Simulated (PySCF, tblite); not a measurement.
# PH₃O₃: tautomers, NMR shifts

Aim: compute the tautomers, NMR shifts of PH₃O₃ (`OP(O)O`).

Computed with tblite 0.8.0 and PySCF 2.14.0 and routines of our own; the level stands in each step. Atoms count from 0.

## (1) The starting structure

7 atoms, charge 0, multiplicity 1; geometry from: start built from the parent or by distance geometry.

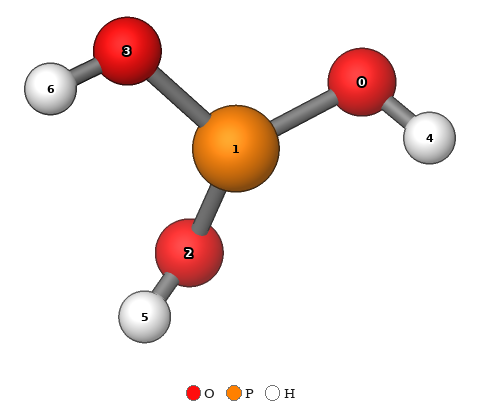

The starting geometry (oxygen red, phosphorus orange, hydrogen white).

## (2) Relaxing the molecule with GFN2-xTB

The job: settings as JSON, then the geometry in Å.

```
{"job": {"kind": "relax", "xc": "GFN2-xTB", "basis": "xTB"}, "charge": 0, "multiplicity": 1}
O     -1.254900    -0.869600    -0.890900
P     -0.166400    -0.193500     0.216900
O      0.048600     1.467700    -0.017300
O      1.307700    -1.076400     0.365300
H     -2.193300    -0.649400    -0.550700
H      0.277500     1.973300     0.773700
H      1.987500    -0.642300     0.948400
```

Run with:

```sh
OMP_NUM_THREADS=1 python redox_run.py task.json out
```

This one command runs all jobs of the session in turn.

Log:

```text
step      E/eV     max force
  0    -442.74274    6.204
  1    -443.37932    3.274
  2    -443.96322    2.744
  3    -444.24622    2.184
  4    -444.57395    1.525
  5    -444.62091    0.492
  6    -444.63515    0.374
  7    -444.65021    0.475
  8    -444.66948    0.546
  9    -444.67860    0.288
 10    -444.68227    0.238
 11    -444.68498    0.207
 12    -444.68825    0.275
 13    -444.69128    0.258
 14    -444.69299    0.134
 15    -444.69388    0.093
 16    -444.69482    0.124
 17    -444.69620    0.177
 18    -444.69754    0.157
 19    -444.69849    0.101
 20    -444.69933    0.107
 21    -444.70077    0.163
 22    -444.70346    0.296
 23    -444.70720    0.361
 24    -444.71064    0.264
 25    -444.71261    0.126
 26    -444.71276    0.137
 27    -444.71336    0.080
 28    -444.71371    0.084
 29    -444.71447    0.100
 30    -444.71487    0.052
 31    -444.71511    0.037
 32    -444.71520    0.047
 33    -444.71533    0.059
 34    -444.71574    0.077
 35    -444.71672    0.113
 36    -444.71771    0.171
 37    -444.71891    0.147
 38    -444.72135    0.164
 39    -444.72062    0.703
 40    -444.72385    0.321
 41    -444.72605    0.236
 42    -444.73026    0.198
 43    -444.67734    1.907
 44    -444.73570    0.138
 45    -444.73856    0.113
 46    -444.73744    0.874
 47    -444.74344    0.210
 48    -444.74510    0.209
 49    -444.74682    0.572
 50    -444.75027    0.204
 51    -444.75226    0.151
 52    -444.75635    0.258
 53    -444.75810    0.132
 54    -444.75944    0.193
 55    -444.76026    0.129
 56    -444.76121    0.119
 57    -444.76169    0.169
 58    -444.76253    0.188
 59    -444.76333    0.120
 60    -444.76505    0.121
 61    -444.76393    0.504
 62    -444.76971    0.267
 63    -444.77269    0.243
 64    -444.72064    1.659
 65    -444.77467    0.272
 66    -444.77596    0.212
 67    -444.77492    0.584
 68    -444.77757    0.136
 69    -444.77821    0.077
 70    -444.77866    0.146
 71    -444.77903    0.149
 72    -444.77977    0.097
 73    -444.78051    0.075
 74    -444.78115    0.073
 75    -444.78190    0.120
 76    -444.78267    0.080
 77    -444.78267    0.357
 78    -444.78367    0.120
 79    -444.78408    0.073
 80    -444.78533    0.202
 81    -444.78590    0.180
 82    -444.78675    0.067
 83    -444.78706    0.087
 84    -444.78718    0.030
 85    -444.78724    0.021
 86    -444.78728    0.016
 87    -444.78732    0.020
 88    -444.78735    0.013
 89    -444.78736    0.005
```

Hardware: 1 thread of Arm Neoverse N1, shared host.

The steps of the relaxation: (not every step is listed) (the energy doesn't fall at every step)

| step | energy from step 0 (eV) | largest force (eV/Å) |
| --- | --- | --- |
| 0 | 0.0000 | 6.2040 |
| 1 | -0.6366 | 3.2736 |
| 2 | -1.2205 | 2.7436 |
| 3 | -1.5035 | 2.1836 |
| 4 | -1.8312 | 1.5252 |
| 5 | -1.8782 | 0.4924 |
| 6 | -1.8924 | 0.3737 |
| 7 | -1.9075 | 0.4751 |
| 8 | -1.9267 | 0.5457 |
| 15 | -1.9511 | 0.0931 |
| 22 | -1.9607 | 0.2957 |
| 29 | -1.9717 | 0.1000 |
| 36 | -1.9750 | 0.1707 |
| 43 | -1.9346 | 1.9068 |
| 50 | -2.0075 | 0.2037 |
| 57 | -2.0189 | 0.1692 |
| 64 | -1.9779 | 1.6593 |
| 71 | -2.0363 | 0.1488 |
| 78 | -2.0409 | 0.1201 |
| 84 | -2.0444 | 0.0301 |
| 85 | -2.0445 | 0.0209 |
| 86 | -2.0445 | 0.0162 |
| 87 | -2.0446 | 0.0196 |
| 88 | -2.0446 | 0.0129 |
| 89 | -2.0446 | 0.0051 |

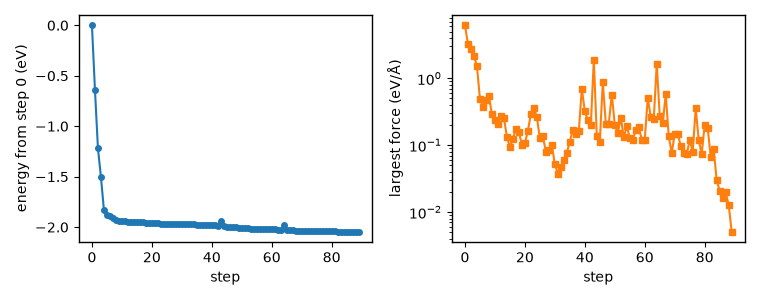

Energy and force, step by step.

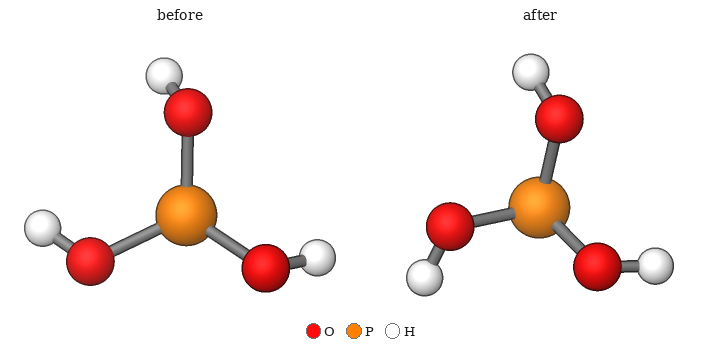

Before and after, at one scale.

Distances of close pairs at the start and the end, largest changes first:

| bond | before (Å) | after (Å) | change (Å) |
| --- | --- | --- | --- |
| P1–O3 | 1.725 | 1.632 | -0.093 |
| O0–H4 | 1.022 | 0.955 | -0.067 |
| O0–P1 | 1.694 | 1.632 | -0.062 |
| P1–O2 | 1.691 | 1.632 | -0.059 |
| O3–H6 | 0.995 | 0.955 | -0.040 |
| O2–H5 | 0.966 | 0.955 | -0.011 |

The final coordinates are the input of the step that follows.

## (3) Infrared spectrum with GFN2-xTB

The job: settings as JSON, then the geometry in Å.

```
{"job": {"kind": "ir", "xc": "GFN2-xTB", "basis": "xTB"}, "charge": 0, "multiplicity": 1}
O     -0.906174    -0.861821    -0.590297
P     -0.199286    -0.064169     0.645653
O     -0.183909     1.421367    -0.029883
O      1.346226    -0.473075     0.317126
H     -1.856068    -0.766882    -0.630051
H      0.210167     2.099417     0.515649
H      1.595711    -1.345027     0.617240
```

Log:

```text
mode    cm-1     km/mol
  1     235.9     97.82
  2     237.5    100.29
  3     248.2    170.14
  4     362.2      5.72
  5     362.5      6.03
  6     453.8      0.50
  7     766.4    268.88
  8     766.6    269.42
  9     812.7      0.93
 10     922.0    164.58
 11     922.7    161.21
 12     924.1    321.86
 13    3646.9     39.62
 14    3648.4     40.11
 15    3649.0     45.10
ZPE 107.420  H(298)-E 124.835  G(298)-E 36.148 kJ/mol  S 297.46 J/(mol K)
```

The strongest bands and the atoms that carry them (share of the mass-weighted mode):

| cm⁻¹ | km/mol | atoms |
| --- | --- | --- |
| 236 | 97.8 | H6 54 %, H5 29 % |
| 238 | 100.3 | H4 38 %, H5 37 %, H6 11 % |
| 248 | 170.1 | H4 46 %, H6 23 %, H5 22 % |
| 766 | 268.9 | O0 37 %, P1 34 %, O3 18 % |
| 767 | 269.4 | O2 36 %, P1 34 %, O3 22 % |
| 922 | 164.6 | H5 64 %, H6 14 % |
| 923 | 161.2 | H6 42 %, H4 35 % |
| 924 | 321.9 | H4 36 %, H6 17 %, P1 15 %, O0 11 % |

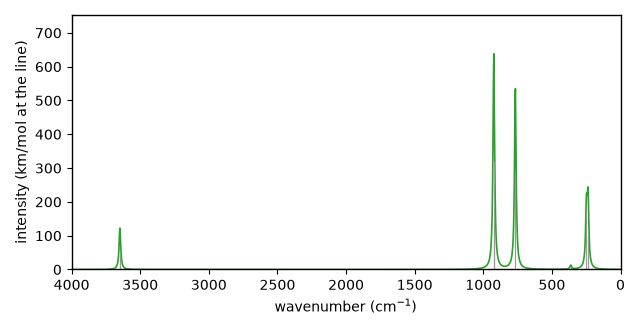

The infrared spectrum from these modes, unscaled. Lines are broadened to a width of 14 cm⁻¹ (Lorentzian).

## (4) Relaxing the molecule at PBE0-D3(BJ)/def2-SVP

Settings changed since step 3:

```diff
@@ -1,2 +1,2 @@
-{"job": {"kind": "ir", "xc": "GFN2-xTB", "basis": "xTB"}, "charge": 0, "multiplicity": 1}
+{"job": {"xc": "PBE0", "basis": "def2-SVP", "d3": "d3bj", "grid": 1, "kind": "geom"}, "charge": 0, "multiplicity": 1}
 O     -0.906174    -0.861821    -0.590297
```

Log:

```text
step   0  E = -568.22901263  max force = 0.013114
step   1  E = -568.23065815  max force = 0.001980
step   2  E = -568.23109691  max force = 0.003460
step   3  E = -568.23116251  max force = 0.000812
step   4  E = -568.23116432  max force = 0.000246
optimisation converged
```

Wall time 11 s (1 thread of Arm Neoverse N1, shared host).

The steps of the relaxation:

| step | energy from step 0 (eV) | largest force component (eV/Å) |
| --- | --- | --- |
| 0 | 0.0000 | 0.6743 |
| 1 | -0.0448 | 0.1018 |
| 2 | -0.0567 | 0.1779 |
| 3 | -0.0585 | 0.0418 |
| 4 | -0.0586 | 0.0126 |

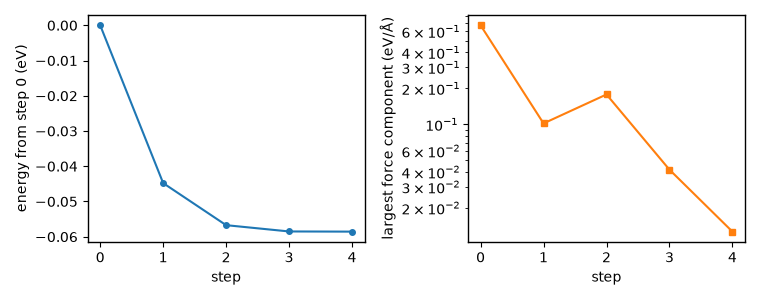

Energy and force, step by step.

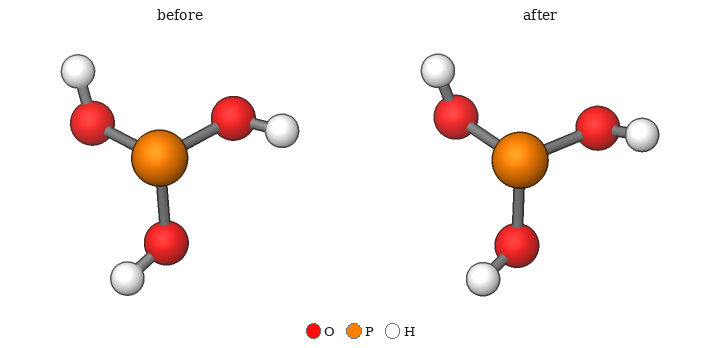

Before and after, at one scale.

Close pairs (by a distance rule), those that changed most:

| bond | before (Å) | after (Å) | change (Å) |
| --- | --- | --- | --- |
| P1–O3 | 1.632 | 1.643 | +0.011 |
| O0–P1 | 1.632 | 1.643 | +0.011 |
| P1–O2 | 1.632 | 1.643 | +0.011 |
| O3–H6 | 0.955 | 0.964 | +0.009 |
| O2–H5 | 0.955 | 0.964 | +0.009 |
| O0–H4 | 0.955 | 0.964 | +0.009 |

The next job starts from the end point, and lists it.

| at the end point | value |
| --- | --- |
| point group (found at 0.08 Å tolerance) | C3 |
| rotational constants (GHz, main isotopes) | 7.389, 7.366, 4.505 |
| dipole moment (D) | 2.78 |

## (5) Harmonic vibrations (PH₃O₃): PBE0-D3(BJ)/def2-SVP

The job: settings as JSON, then the geometry in Å.

```
{"job": {"xc": "PBE0", "basis": "def2-SVP", "d3": "d3bj", "grid": 2, "kind": "hessian"}, "charge": 0, "multiplicity": 1}
O     -0.973672    -0.727277    -0.700301
P     -0.161247    -0.063464     0.564514
O     -0.018610     1.460836    -0.032470
O      1.340276    -0.602470     0.170046
H     -1.921262    -0.734014    -0.521855
H      0.190540     2.078508     0.677731
H      1.548405    -1.399180     0.671798
```

Log:

```text
coarse grid: 6744 points
cycle   1  E = -567.9395158017  dE =  6.742e-01  |g| = 1.058e+00  |ddm| = 2.785e+00
cycle   2  E = -567.6499148237  dE =  2.896e-01  |g| = 1.610e+00  |ddm| = 1.928e+00
cycle   3  E = -568.1487863749  dE = -4.989e-01  |g| = 5.927e-02  |ddm| = 1.254e+00
cycle   4  E = -568.1496425799  dE = -8.562e-04  |g| = 1.904e-02  |ddm| = 9.610e-02
cycle   5  E = -568.1497323852  dE = -8.981e-05  |g| = 3.255e-03  |ddm| = 2.891e-02
cycle   6  E = -568.1497344692  dE = -2.084e-06  |g| = 8.095e-04  |ddm| = 3.024e-03
final grid: 61672 points
cycle   7  E = -568.2311721695  dE = -1.897e-05  |g| = 5.894e-03  |ddm| = 1.916e-02
cycle   8  E = -568.2311656352  dE =  6.534e-06  |g| = 8.330e-03  |ddm| = 9.628e-03
cycle   9  E = -568.2311783520  dE = -1.272e-05  |g| = 3.830e-04  |ddm| = 5.841e-03
cycle  10  E = -568.2311783834  dE = -3.136e-08  |g| = 1.387e-04  |ddm| = 5.595e-04
cycle  11  E = -568.2311783864  dE = -3.044e-09  |g| = 6.240e-05  |ddm| = 1.428e-04
cycle  12  E = -568.2311783872  dE = -7.684e-10  |g| = 9.796e-06  |ddm| = 5.592e-05
cycle  13  E = -568.2311783872  dE = -1.853e-11  |g| = 8.383e-07  |ddm| = 1.017e-05
converged SCF energy = -568.2311783872

mode    cm-1
  1     135.8
  2     147.0
  3     276.6
  4     374.0
  5     375.2
  6     465.7
  7     850.6
  8     865.2
  9     865.6
 10     971.0
 11     972.1
 12    1043.3
 13    3892.9
 14    3893.4
 15    3895.0
ZPE 113.785  H(298)-E 131.548  G(298)-E 41.318 kJ/mol  S 302.63 J/(mol K)
```

Wall time 57 s (1 thread of Arm Neoverse N1, shared host); peak memory 1.1 GiB.

Zero-point energy 113.78 kJ/mol (xTB gave 107.42).

## (6) Single point (PH3O3): wB97X-D3(BJ)/def2-TZVP

Geometry: PBE0-D3(BJ)/def2-SVP.

Settings changed since step 5:

```diff
@@ -1,2 +1,2 @@
-{"job": {"xc": "PBE0", "basis": "def2-SVP", "d3": "d3bj", "grid": 2, "kind": "hessian"}, "charge": 0, "multiplicity": 1}
+{"job": {"kind": "sp", "xc": "wB97X", "basis": "def2-TZVP", "d3": "d3bj", "grid": 2}, "charge": 0, "multiplicity": 1}
 O     -0.973672    -0.727277    -0.700301
```

Log:

```text
coarse grid: 6744 points
cycle   1  E = -568.8770292036  dE =  5.825e-01  |g| = 1.005e+00  |ddm| = 2.136e+00
cycle   2  E = -568.8552693729  dE =  2.176e-02  |g| = 1.114e+00  |ddm| = 1.015e+00
cycle   3  E = -569.0581591076  dE = -2.029e-01  |g| = 4.586e-02  |ddm| = 5.184e-01
cycle   4  E = -569.0587047738  dE = -5.457e-04  |g| = 9.885e-03  |ddm| = 4.829e-02
cycle   5  E = -569.0587530381  dE = -4.826e-05  |g| = 2.051e-03  |ddm| = 1.964e-02
cycle   6  E = -569.0587564830  dE = -3.445e-06  |g| = 7.446e-04  |ddm| = 6.515e-03
final grid: 61672 points
cycle   7  E = -569.0658554659  dE = -3.211e-05  |g| = 3.900e-03  |ddm| = 1.304e-02
cycle   8  E = -569.0658555503  dE = -8.441e-08  |g| = 3.636e-03  |ddm| = 3.118e-03
cycle   9  E = -569.0658575614  dE = -2.011e-06  |g| = 3.783e-04  |ddm| = 1.698e-03
cycle  10  E = -569.0658575950  dE = -3.361e-08  |g| = 7.232e-05  |ddm| = 3.996e-04
cycle  11  E = -569.0658575970  dE = -2.011e-09  |g| = 3.247e-05  |ddm| = 1.000e-04
converged SCF energy = -569.0658575970
```

Wall time 5 s (1 thread of Arm Neoverse N1, shared host); peak memory 0.57 GiB.

## (7) Single point (PH3O3): wB97X-D3(BJ)/def2-TZVP in ethanol

Geometry: PBE0-D3(BJ)/def2-SVP.

Settings changed since step 6:

```diff
@@ -1,2 +1,2 @@
-{"job": {"kind": "sp", "xc": "wB97X", "basis": "def2-TZVP", "d3": "d3bj", "grid": 2}, "charge": 0, "multiplicity": 1}
+{"job": {"kind": "sp", "xc": "wB97X", "basis": "def2-TZVP", "d3": "d3bj", "grid": 2, "solvent": "ethanol"}, "charge": 0, "multiplicity": 1}
 O     -0.973672    -0.727277    -0.700301
```

Log:

```text
final grid: 61672 points
cycle   1  E = -569.0849629870  dE = -1.943e-03  |g| = 3.357e-02  |ddm| = 1.187e-01
cycle   2  E = -569.0850946999  dE = -1.317e-04  |g| = 2.953e-02  |ddm| = 4.417e-02
cycle   3  E = -569.0852334659  dE = -1.388e-04  |g| = 4.487e-03  |ddm| = 1.436e-02
cycle   4  E = -569.0852405880  dE = -7.122e-06  |g| = 1.168e-03  |ddm| = 8.140e-03
cycle   5  E = -569.0852413436  dE = -7.556e-07  |g| = 2.362e-04  |ddm| = 3.777e-03
cycle   6  E = -569.0852413626  dE = -1.902e-08  |g| = 5.826e-05  |ddm| = 5.100e-04
cycle   7  E = -569.0852413647  dE = -2.093e-09  |g| = 1.407e-05  |ddm| = 2.851e-04
converged SCF energy = -569.0852413647
```

Wall time 4.8 s (1 thread of Arm Neoverse N1, shared host); peak memory 0.59 GiB.

## (8) Relaxing the molecule with GFN2-xTB

This step treats PH₃O₃, `O=[PH](O)O`.

The job: settings as JSON, then the geometry in Å.

```
{"job": {"kind": "relax", "xc": "GFN2-xTB", "basis": "xTB"}, "charge": 0, "multiplicity": 1}
O      0.364600    -0.725900    -1.432800
P     -0.097700    -0.290200    -0.076900
O     -0.711100     1.233600    -0.117700
O      1.146100    -0.310100     1.064500
H     -1.105700    -1.178300     0.412700
H     -1.623100     1.342200     0.286300
H      2.033500    -0.061500     0.709400
```

Log:

```text
step      E/eV     max force
  0    -444.45566    2.602
  1    -444.62410    2.242
  2    -444.73006    1.209
  3    -444.80118    1.051
  4    -444.82466    0.666
  5    -444.87139    0.403
  6    -444.87886    0.343
  7    -444.88673    0.251
  8    -444.89197    0.304
  9    -444.89919    0.266
 10    -444.90425    0.261
 11    -444.90868    0.188
 12    -444.91344    0.248
 13    -444.92311    0.432
 14    -444.93464    0.512
 15    -444.94590    0.421
 16    -444.95451    0.382
 17    -444.96307    0.584
 18    -444.97100    0.484
 19    -444.98533    0.561
 20    -444.98960    0.302
 21    -444.99683    0.258
 22    -445.01569    0.357
 23    -445.02528    0.136
 24    -445.02630    0.272
 25    -445.02854    0.129
 26    -445.02998    0.144
 27    -445.03237    0.108
 28    -445.03332    0.113
 29    -445.03416    0.075
 30    -445.03457    0.058
 31    -445.03468    0.034
 32    -445.03474    0.029
 33    -445.03481    0.020
 34    -445.03485    0.015
 35    -445.03487    0.011
 36    -445.03489    0.013
 37    -445.03491    0.013
 38    -445.03493    0.010
 39    -445.03495    0.012
 40    -445.03495    0.008
```

Along the way: (not every step is listed)

| step | energy from step 0 (eV) | largest force (eV/Å) |
| --- | --- | --- |
| 0 | 0.0000 | 2.6023 |
| 1 | -0.1684 | 2.2417 |
| 2 | -0.2744 | 1.2093 |
| 3 | -0.3455 | 1.0511 |
| 4 | -0.3690 | 0.6663 |
| 5 | -0.4157 | 0.4033 |
| 6 | -0.4232 | 0.3432 |
| 7 | -0.4311 | 0.2511 |
| 8 | -0.4363 | 0.3036 |
| 10 | -0.4486 | 0.2614 |
| 12 | -0.4578 | 0.2481 |
| 14 | -0.4790 | 0.5119 |
| 16 | -0.4989 | 0.3824 |
| 18 | -0.5153 | 0.4838 |
| 20 | -0.5339 | 0.3020 |
| 22 | -0.5600 | 0.3569 |
| 24 | -0.5706 | 0.2724 |
| 26 | -0.5743 | 0.1441 |
| 28 | -0.5777 | 0.1125 |
| 30 | -0.5789 | 0.0582 |
| 32 | -0.5791 | 0.0292 |
| 34 | -0.5792 | 0.0153 |
| 35 | -0.5792 | 0.0110 |
| 36 | -0.5792 | 0.0128 |
| 37 | -0.5793 | 0.0132 |
| 38 | -0.5793 | 0.0103 |
| 39 | -0.5793 | 0.0119 |
| 40 | -0.5793 | 0.0081 |

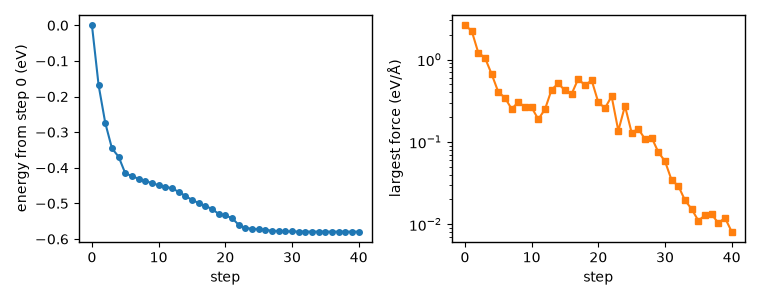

Energy and largest force along the relaxation.

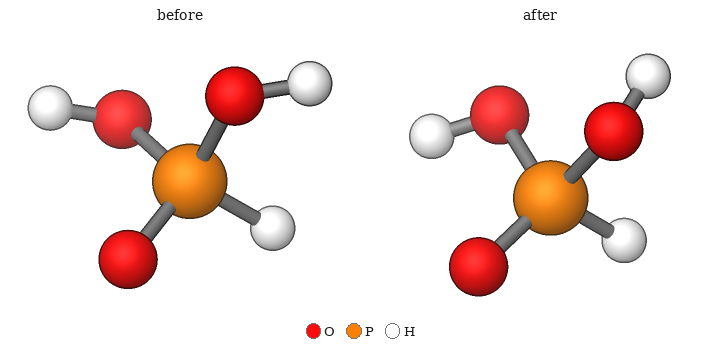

The geometry before (left) and after (right).

Distances of close pairs at the start and the end, largest changes first:

| bond | before (Å) | after (Å) | change (Å) |
| --- | --- | --- | --- |
| P1–O3 | 1.688 | 1.608 | -0.080 |
| P1–O2 | 1.643 | 1.587 | -0.057 |
| P1–H4 | 1.430 | 1.381 | -0.049 |
| O2–H5 | 1.003 | 0.957 | -0.046 |
| O0–P1 | 1.497 | 1.452 | -0.045 |
| O3–H6 | 0.988 | 0.956 | -0.031 |

The next job starts from the end point, and lists it.

## (9) Harmonic vibrations with GFN2-xTB

The job: settings as JSON, then the geometry in Å.

```
{"job": {"kind": "ir", "xc": "GFN2-xTB", "basis": "xTB"}, "charge": 0, "multiplicity": 1}
O      0.534362    -0.679926    -1.425955
P     -0.102915    -0.283228    -0.182692
O     -0.981530     1.033921    -0.284692
O      0.931515     0.048092     1.003345
H     -0.952212    -1.199378     0.406758
H     -1.210188     1.387726     0.574982
H      1.787636    -0.297398     0.753689
```

Log:

```text
mode    cm-1     km/mol
  1     227.3     89.04
  2     329.7    139.60
  3     366.2     12.19
  4     382.6     58.20
  5     469.7    136.12
  6     782.1     86.92
  7     803.6      5.51
  8     850.8    191.57
  9     889.3    394.91
 10     938.2    128.43
 11     975.9     76.86
 12    1312.9    349.06
 13    2396.6    195.02
 14    3593.2     51.73
 15    3619.0     71.11
ZPE 107.288  H(298)-E 122.984  G(298)-E 34.778 kJ/mol  S 295.84 J/(mol K)
```

The strongest bands and the atoms that carry them (share of the mass-weighted mode):

| cm⁻¹ | km/mol | atoms |
| --- | --- | --- |
| 227 | 89.0 | H6 62 %, O3 15 %, H5 10 % |
| 330 | 139.6 | H5 43 %, H6 31 %, O3 11 % |
| 470 | 136.1 | P1 40 %, O0 21 %, O2 18 %, O3 17 % |
| 851 | 191.6 | H6 40 %, O3 32 %, H4 21 % |
| 889 | 394.9 | O2 43 %, P1 25 %, H5 19 % |
| 938 | 128.4 | H4 84 % |
| 1313 | 349.1 | O0 60 %, P1 38 % |
| 2397 | 195.0 | H4 97 % |

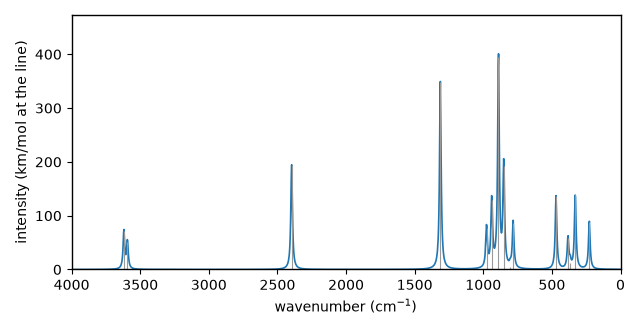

The infrared spectrum from these modes, unscaled. Lines are broadened to a width of 14 cm⁻¹ (Lorentzian).

(Part 1 of 3 ends here.)
